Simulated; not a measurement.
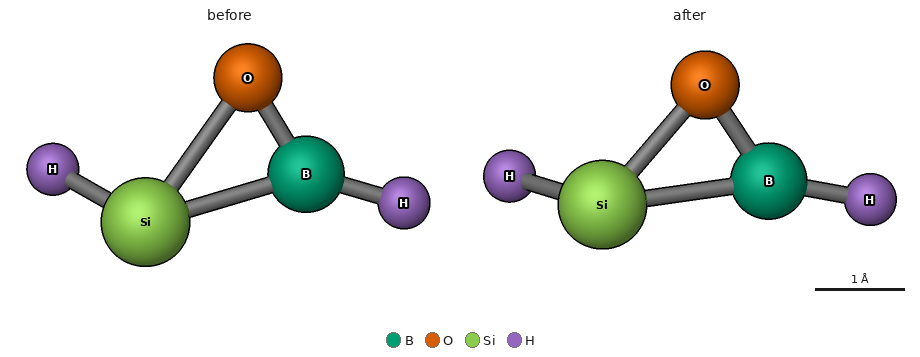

The structure of BSiH2O (multiplicity 2) before (left) and after (right) a relaxation, at one scale.

The picture is a ball-and-stick view, seen face on.

The calculation used UKS PBE0-D4/def2-TZVP. (force threshold 0.005 eV/Å; at most 200 steps)

**What changed between the two?**

The Si atom moves most after the best rigid fit: 0.22 Å. By element the largest moves are Si 0.22 Å, H 0.14 Å, O 0.13 Å, B 0.08 Å. Some distances before and after: O–Si 2.003 → 1.786 Å, B–O 1.282 → 1.326 Å, H–Si 1.463 → 1.503 Å, B–H 1.161 → 1.189 Å. Among the angles between lasting bonds that change: Si–B–H 147.3° → 162.0°, O–Si–H 92.3° → 103.9°, O–B–Si 74.6° → 63.2°. After 8 accepted moves (10 points after the start) the energy has fallen by 0.293 eV. Largest force component: 1 eV/Å at the start, 0.0041 eV/Å at the end. The line search rejected the trial steps at points 3, 5 of the run, counted from 0. Cost: 25 s on 2 threads of Intel Xeon Platinum 8259CL @ 2.50GHz (shared host).
